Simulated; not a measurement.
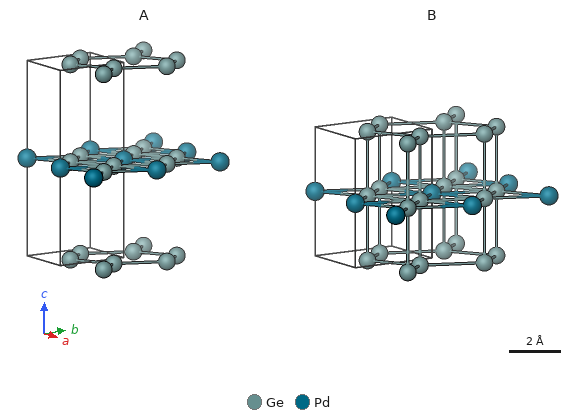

Two geometries of a crystal of Ge4Pd (a generated structure, set up in P6/mmm) (coarse preliminary run), drawn at one scale. One is the start of a relaxation, the other its converged end. Style: ball-and-stick. Shown: the cell of the calculation, repeated 2 × 2 × 1 with one cell outlined, slightly off an axis.

These are results of DFT PBE, scalar-relativistic, plane waves, PAW, not measurements. Set-up: plane-wave cutoff 420 eV; k-point mesh 6 × 6 × 2; occupations gaussian; smearing width 0.1 eV; no spin polarisation; cell and atoms relaxed; force threshold 0.04 eV/Å; at most 70 steps.

Which one is relaxed?

Structure B is the relaxed one. The energy falls by 5.985 eV per cell of the calculation in 13 accepted moves (15 points after the start). All forces vanish by symmetry, so only the cell relaxes. Pressure: 38.93 GPa at the start and 0.27 GPa at the end. At 2 points the geometry stayed and the basis and grid were re-selected for the new cell (energy shift of 0.194 eV per cell of the calculation at most each time). The atoms keep their places relative to the cell (all moves are under 0.005 Å). Cell: a = b 3.893 → 4.716 Å (+21.2 %), c 7.797 → 5.144 Å (−34.0 %). Volume −3.1 %. Some distances before and after: Ge–Ge 3.899 → 2.572 Å, Ge–Ge 2.247 → 2.723 Å, Ge–Pd 2.247 → 2.723 Å. New near contacts form: Ge–Ge (3.90 → 2.57 Å). The space group stays P6/mmm (No. 191).

Limits of the set-up: the k-point mesh may be coarse for a cell with partly filled bands.

Timing: the PBE cell relaxation behind this (5 atoms in its input) took 84 s on one thread of Intel Xeon at 2.7 GHz, with a peak memory of 0.42 GiB. The command was `dft run input.yaml --threads 1 --pin off --max-ram 2560MiB --backend cpu --events-out ev --progress --plain --runs-dir out`. The host was shared with other jobs. The program was a development build.
